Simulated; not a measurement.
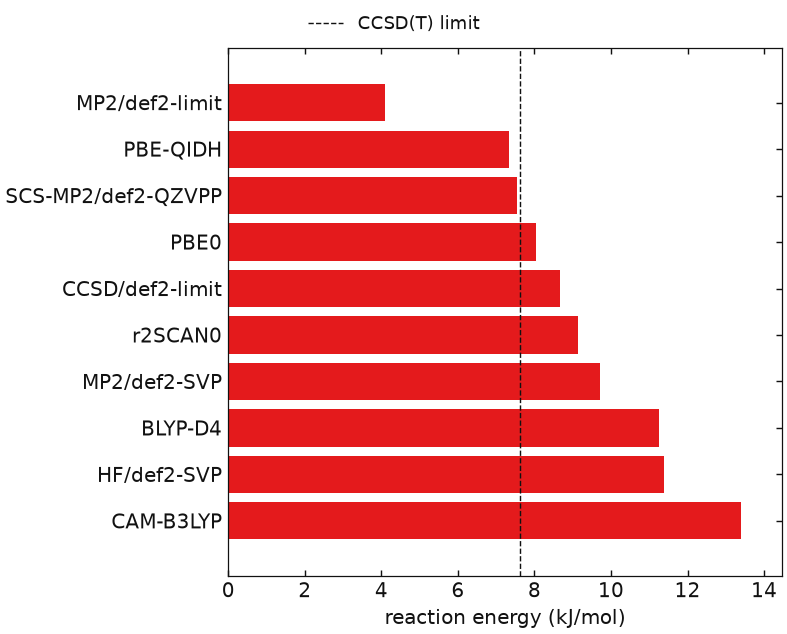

Electronic reaction energy of CH₃AlBrF (F[CH2][AlH][Br]) + HI (I) → CH₃AlFI (F[CH2][AlH][I]) + HBr (Br) (SMILES in brackets) at several levels (functionals in def2-TZVPP unless a basis is named), isolated molecules at PBE0-D4 triple-zeta geometries, minima by their frequencies, no zero-point or thermal terms. The line is frozen-core CCSD(T) at the basis limit (MP2 extrapolated from triple and quadruple zeta, plus CCSD(T) less MP2 in a smaller set). PBE-QIDH holds a correlation term that converges slowly with the basis, so part of the distance to the limit is basis error. No dispersion term is added to PBE-QIDH, PBE0, r2SCAN0 and CAM-B3LYP. The distance of SCS-MP2/def2-QZVPP, MP2/def2-SVP and HF/def2-SVP to the limit includes basis error. Core potentials past Kr.

> What range do the values span, the line included?

From 4.1 kJ/mol (MP2/def2-limit) to 13.4 kJ/mol (CAM-B3LYP).

> Which level comes closest to the line (CCSD(T) limit), and which misses most?

Closest SCS-MP2/def2-QZVPP (7.5 kJ/mol), against 7.6 kJ/mol; farthest CAM-B3LYP (13.4 kJ/mol).

Note: no scalar relativity up to krypton; outer-core shells are correlated without core-valence functions, which makes the correlated values less sure; spin-orbit coupling is left out, and with I it can shift these values; one conformer of each flexible molecule.
